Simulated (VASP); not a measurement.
**Geometry relaxation of RhO2 (part 1 of 2)**

- system: RhO2 (Immm, 3 atoms in the cell)
- method: Kohn-Sham DFT of a periodic cell, PBE, VASP PAW PBE potentials, recommended, no spin polarisation (VASP 6.6.1)

The structure was built on a prototype by a generator; it need not be a known phase. It belongs to a series of runs on one base structure; here: strain = -0.01.

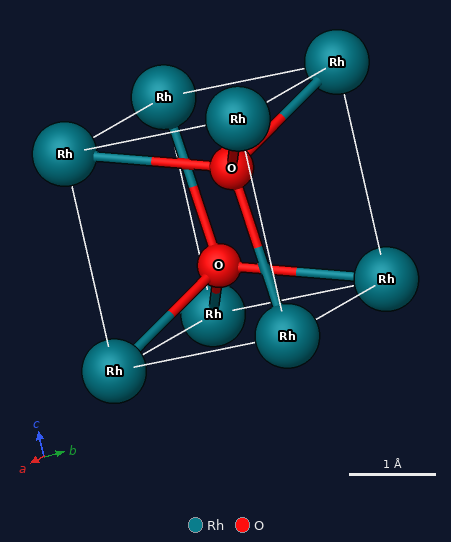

Figure 1. The starting structure (ball-and-stick view of the reduced cell, seen slightly off an axis). Near neighbours in the crystal (not all of them lie inside the picture): Rh has 8 O at 2.07 to 2.08 Å; O has 4 Rh at 2.07 to 2.08 Å.

### INCAR
```
PREC = Accurate
ENCUT = 520
EDIFF = 1E-6
ISMEAR = -1
SIGMA = 0.05
LREAL = F
LASPH = T
NELM = 60
ALGO = Normal
ISIF = 2
LWAVE = F
LCHARG = F
GGA = PE
IBRION = 2
NSW = 60
EDIFFG = -0.02
```

### KPOINTS
```
regular mesh
0
Gamma
  10 10 10
```

### POSCAR
```
RhO2
1.0
   -0.0119838056      2.3967611300      2.3967611300
    2.3967611300     -0.0119838056      2.3967611300
    2.3847773244      2.3847773244      0.0000000000
Rh O
1 2
Direct
    0.0000000000      0.0000000000      0.0000000000
    0.2500000000      0.2500000000      0.2500000000
    0.7500000000      0.7500000000      0.7500000000
```

Launch command:
```bash
cat potpaw_PBE.64/Rh_pv/POTCAR potpaw_PBE.64/O/POTCAR > POTCAR
mpirun -np 1 vasp_std > vasp.out
```

### OSZICAR
```
N       E                     dE             d eps       ncg     rms          rms(c)
DAV:   1     0.255027924036E+03    0.25503E+03   -0.16615E+04  5830   0.168E+03
DAV:   2    -0.138646650957E+02   -0.26889E+03   -0.26521E+03  7254   0.466E+02
DAV:   3    -0.226999915752E+02   -0.88353E+01   -0.87756E+01  6046   0.905E+01
DAV:   4    -0.227901156279E+02   -0.90124E-01   -0.90051E-01  6338   0.898E+00
DAV:   5    -0.227911762014E+02   -0.10606E-02   -0.10605E-02  6027   0.981E-01    0.272E+01
DAV:   6    -0.207146530430E+02    0.20765E+01   -0.62513E+01  6167   0.599E+01    0.188E+01
DAV:   7    -0.186560997283E+02    0.20586E+01   -0.15452E+01  5919   0.394E+01    0.896E+00
DAV:   8    -0.186249096115E+02    0.31190E-01   -0.85099E-01  5868   0.857E+00    0.229E+00
DAV:   9    -0.186242559730E+02    0.65364E-03   -0.16316E-02  6019   0.148E+00    0.662E-01
DAV:  10    -0.186233124902E+02    0.94348E-03   -0.69980E-03  5867   0.876E-01    0.180E-01
DAV:  11    -0.186233011984E+02    0.11292E-04   -0.74141E-04  5867   0.238E-01    0.464E-02
DAV:  12    -0.186232906881E+02    0.10510E-04   -0.17655E-04  5993   0.144E-01    0.228E-02
DAV:  13    -0.186232883736E+02    0.23145E-05   -0.23200E-05  6115   0.403E-02    0.828E-03
DAV:  14    -0.186232885846E+02   -0.21100E-06   -0.13025E-06  3646   0.119E-02
   1 F= -.18623289E+02 E0= -.18618808E+02  d E =-.186233E+02
       N       E                     dE             d eps       ncg     rms          rms(c)
DAV:   1    -0.186233416234E+02   -0.53250E-04   -0.77911E-02  5815   0.223E+00    0.545E-02
DAV:   2    -0.186234539216E+02   -0.11230E-03   -0.11719E-03  6127   0.275E-01    0.249E-02
DAV:   3    -0.186234502965E+02    0.36252E-05   -0.67278E-06  6750   0.256E-02    0.145E-02
DAV:   4    -0.186234494107E+02    0.88578E-06   -0.62888E-06  5881   0.253E-02
   2 F= -.18623449E+02 E0= -.18618970E+02  d E =-.160826E-03
```

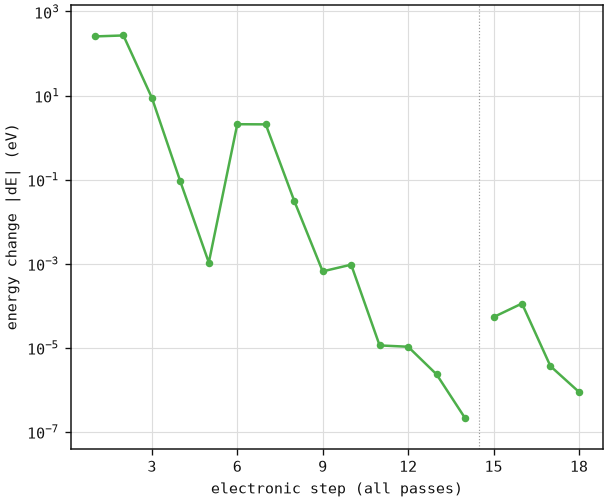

Figure 2. Convergence of the self-consistent field: energy change |dE| against the electronic step. Each stretch between dotted lines is the SCF of one geometry step of a relaxation. The 2 ionic steps take 4 to 14 electronic steps each. The density is held fixed in the first few steps, and dE rises again when its update begins.

### Parts of OUTCAR
```
PREC = Accurate
   ENCUT = 520
   EDIFF = 1E-6
   ISMEAR = -1
   LREAL = F
   LASPH = T
   NELM = 60
   ISIF = 2
   GGA = PE
   IBRION = 2
   NSW = 60
   EDIFFG = -0.02

 ion  position               nearest neighbor table
   1  0.000  0.000  0.000-   3 2.07   2 2.07   3 2.07   2 2.07   3 2.08   3 2.08   2 2.08   2 2.08

   2  0.250  0.250  0.250-   1 2.07   1 2.07   1 2.08   1 2.08
   3  0.750  0.750  0.750-   1 2.07   1 2.07   1 2.08   1 2.08

  LATTYP: Found a body centered orthorhombic cell.
 ALAT       =     3.3725844354
 B/A-ratio  =     1.0100502512
 C/A-ratio  =     1.4213201632

  Lattice vectors:

 A1 = (   0.0119838056,  -2.3967611300,  -2.3967611300)
 A2 = (  -0.0119838056,   2.3967611300,  -2.3967611300)
 A3 = (   2.3967611300,  -0.0119838056,   2.3967611300)

Analysis of symmetry for initial positions (statically):
=====================================================================
 Subroutine PRICEL returns:
 Original cell was already a primitive cell.

 Routine SETGRP: Setting up the symmetry group for a
 body centered orthorhombic supercell.

 Subroutine GETGRP returns: Found  8 space group operations
 (whereof  8 operations were pure point group operations)
 out of a pool of  8 trial point group operations.

The static configuration has the point symmetry D_2h.

Analysis of symmetry for dynamics (positions and initial velocities):
=====================================================================
 Subroutine PRICEL returns:
 Original cell was already a primitive cell.

 Routine SETGRP: Setting up the symmetry group for a
 body centered orthorhombic supercell.

 Subroutine GETGRP returns: Found  8 space group operations
 (whereof  8 operations were pure point group operations)
 out of a pool of  8 trial point group operations.

The dynamic configuration has the point symmetry D_2h.

 Subroutine INISYM returns: Found  8 space group operations
 (whereof  8 operations are pure point group operations),
 and found     1 'primitive' translations

----------------------------------------------------------------------------------------

                                     Primitive cell

  volume of cell :      27.5355

  direct lattice vectors                    reciprocal lattice vectors
    -0.011983806  2.396761130  2.396761130    -0.207576980  0.207576980  0.208614865
     2.396761130 -0.011983806  2.396761130     0.207576980 -0.207576980  0.208614865
     2.384777324  2.384777324  0.000000000     0.209663181  0.209663181 -0.208614865

  length of vectors
     3.389553280  3.389553280  3.372584435     0.360134096  0.360134096  0.362543047

  position of ions in fractional coordinates (direct lattice)
     0.000000000  0.000000000  0.000000000
     0.250000000  0.250000000  0.250000000
     0.750000000  0.750000000  0.750000000

  ion indices of the primitive-cell ions
   primitive index   ion index
                 1           1
                 2           2
                 3           3

----------------------------------------------------------------------------------------

 KPOINTS: regular mesh

Automatic generation of k-mesh.
 Grid dimensions read from file:
 generate k-points for:   10   10   10

 Generating k-lattice:

  Cartesian coordinates                     Fractional coordinates (reciprocal lattice)
    -0.020757698  0.020757698  0.020861487     0.100000000  0.000000000  0.000000000
     0.020757698 -0.020757698  0.020861487     0.000000000  0.100000000  0.000000000
     0.020966318  0.020966318 -0.020861487    -0.000000000 -0.000000000  0.100000000

  Length of vectors
     0.036013410  0.036013410  0.036254305

  Shift w.r.t. Gamma in fractional coordinates (k-lattice)
     0.000000000  0.000000000  0.000000000

 Subroutine IBZKPT returns following result:
 ===========================================

 Found    171 irreducible k-points:

 Following reciprocal coordinates:
            Coordinates               Weight
  0.000000  0.000000  0.000000      1.000000
  0.100000  0.000000  0.000000      4.000000
  0.200000  0.000000  0.000000      4.000000
  0.300000  0.000000  0.000000      4.000000
  0.400000  0.000000  0.000000      4.000000
  0.500000  0.000000  0.000000      2.000000
  0.100000  0.100000  0.000000      2.000000
  0.200000  0.100000  0.000000      4.000000
  0.300000  0.100000  0.000000      4.000000
  0.400000  0.100000  0.000000      4.000000
  0.500000  0.100000  0.000000      4.000000
 -0.400000  0.100000  0.000000      4.000000
 -0.300000  0.100000  0.000000      4.000000
 -0.200000  0.100000  0.000000      4.000000
 -0.100000  0.100000  0.000000      2.000000
  0.200000  0.200000  0.000000      2.000000
  0.300000  0.200000  0.000000      4.000000
  0.400000  0.200000  0.000000      4.000000
  0.500000  0.200000  0.000000      4.000000
 -0.400000  0.200000  0.000000      4.000000
 -0.300000  0.200000  0.000000      4.000000
 -0.200000  0.200000  0.000000      2.000000
  0.300000  0.300000  0.000000      2.000000
  0.400000  0.300000  0.000000      4.000000
 [... further k-points ...]
   k-points           NKPTS =    171   k-points in BZ     NKDIM =    171   number of bands    NBANDS=     17
   number of dos      NEDOS =    301   number of ions     NIONS =      3
   total plane-waves  NPLWV =  21952
   dimension x,y,z NGX =    28 NGY =   28 NGZ =   28
   dimension x,y,z NGXF=    56 NGYF=   56 NGZF=   56
   ions per type =               1   2
   NGX,Y,Z   is equivalent  to a cutoff of  13.73, 13.73, 13.80 a.u.
   NGXF,Y,Z  is equivalent  to a cutoff of  27.47, 27.47, 27.60 a.u.
 SYSTEM =  unknown system
   PREC   = accura    normal or accurate (medium, high low for compatibility)
   ISTART =      0    job   : 0-new  1-cont  2-samecut
   ICHARG =      2    charge: 1-file 2-atom 10-const
   ISPIN  =      1    spin polarized calculation?
   LNONCOLLINEAR =      F non collinear calculations
   LSORBIT =      F    spin-orbit coupling
   LASPH  =      T    aspherical Exc in radial PAW
   ENCUT  =  520.0 eV  38.22 Ry    6.18 a.u.   6.30  6.30  6.27*2*pi/ulx,y,z
   NELM   =     60;   NELMIN=  2; NELMDL= -5     # of ELM steps
   EDIFF  = 0.1E-05   stopping-criterion for ELM
   LREAL  =      F    real-space projection
   EDIFFG = -.2E-01   stopping-criterion for IOM
   NSW    =     60    number of steps for IOM
   IBRION =      2    ionic relax: 0-MD 1-quasi-New 2-CG
   NFREE  =      1    steps in history (QN), initial steepest desc. (CG)
   ISIF   =      2    stress and relaxation
   ISYM   =      2    0-nonsym 1-usesym 2-fastsym
   POTIM  = 0.5000    time-step for ionic-motion
   TEBEG  =    0.0;   TEEND  =   0.0 temperature during run
   PSTRESS=    0.0 pullay stress
   NELECT =      27.0000    total number of electrons
   NUPDOWN=      -1.0000    fix difference up-down
   EMIN   =  10.00;   EMAX   =-10.00  energy-range for DOS
   EFERMI =   0.00;   METHOD = LEGACY
   ISMEAR =    -1;   SIGMA  =   0.05  broadening in eV -4-tet -1-fermi 0-gaus
   EFERMI_NEDOS =   21; number of points for ismear=-14 and -15
   IALGO  =     38    algorithm
   IMIX   =      4    mixing-type and parameters
     AMIX     =   0.40;   BMIX     =  1.00
     AMIX_MAG =   1.60;   BMIX_MAG =  1.00
  volume/ion in A,a.u.               =       9.18        61.94
  Fermi-wavevector in a.u.,A,eV,Ry     =   1.626416  3.073480 35.990523  2.645229
  Thomas-Fermi vector in A             =   2.719379
   LORBIT       =      0    0 simple, 1 ext, 2 COOP (PROOUT), +10 PAW based schemes
   GGA     = PE    functional components
   LHFCALC =     F    Hartree Fock is set to
   AEXX    =    0.0000 exact exchange contribution
   IVDW    =     0    specifies the selected vdW correction
   LEPSILON=     F    determine dielectric tensor
   LRPA    =     F    only Hartree local field effects (RPA)
 conjugate gradient relaxation of ions
 non-spin polarized calculation
  energy-cutoff  :      520.00
  volume of cell :       27.54
 maximum number of plane-waves:       757
 NGX is ok and might be reduce to    28
   NGX = 13   NGY = 13   NGZ = 13

--------------------------------------- Ionic step        1  -------------------------------------------

 number of electron      26.9999994 magnetization
```

Time and hardware: the PBE relaxation behind this (3 atoms in its input) took 3.8 min of wall time on one MPI rank of AMD EPYC 7R43 (Zen 3). The host was shared with other jobs.
